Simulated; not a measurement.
# The network of 64SiO₂–36HfO₂ (mol %) glass

A 64SiO₂–36HfO₂ (mol %) glass at 4.51 g/cm³. The cell comes from a melt at 5000 K, run with the pair potential of Pedone and co-workers (2006) and cooled to 300 K at 50 K/ps; then Hf took the place of Zr. After that cell and atoms were relaxed with PBE, which took the density from 4.31 to 4.51 g/cm³.

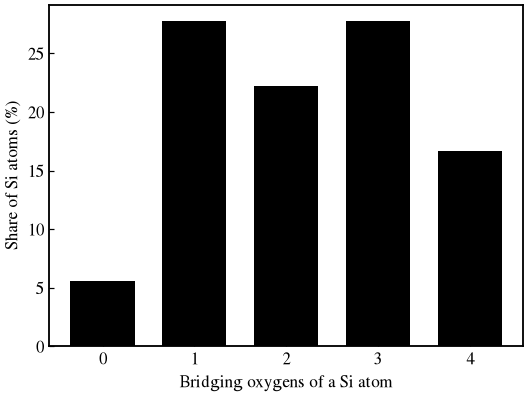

All 18 Si atoms have four oxygen neighbours. Bonds to Hf aren't counted here. An oxygen bridges where it is bound to two or more Si atoms: 20 of the 56 oxygens do, 32 hang on one such atom and 4 on none. On average a Si atom has 2.22 bridging oxygens. Neighbouring units (each a Si atom with its oxygens) share one corner each, never an edge.

Unless a measurement is named, the values are calculated.

Cost of the run (cell relaxation, PBE, Hf5Si9O28, 84 atoms, k-mesh 1×1×1, cutoff 420 eV): 65 s of wall time on 4 threads of AMD EPYC 9B45 (Zen 5), shared host.
